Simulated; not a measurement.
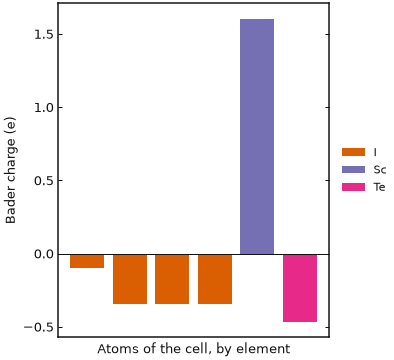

Bader charges of the atoms (positive: electrons lost).

System: ScTeI₄, space group P-6m2, 6 atoms in the cell; a = 8.86 Å, b = 8.86 Å, c = 5.60 Å, α = 90.00°, β = 90.00°, γ = 120.00°.

Computed with an electronic-structure code: DFT PBE, scalar-relativistic, plane waves, PAW, spin-polarised, 6×6×8 k mesh, 420 eV cutoff, Gaussian smearing of 0.1 eV.

Q: Which way does charge flow, and how much?

A: The Bader charges are Sc +1.61 e, I from −0.35 to −0.10 e and Te −0.47 e. Summed over the cell, Sc gives up most (1.6 e) and I takes most (1.1 e).

Q: Are all I atoms alike?

A: The charges of the I atoms differ by up to 0.25 e, so they sit on unlike sites.

The structure is an invented one, so it need not be a known or stable phase.

Timing: the run behind this (6 atoms in its input, 3 SCF iterations) took 4.7 min on one thread of AMD EPYC 9R45 (Zen 5), with a peak memory of 1.7 GiB. The host was shared, and the program was a development build.
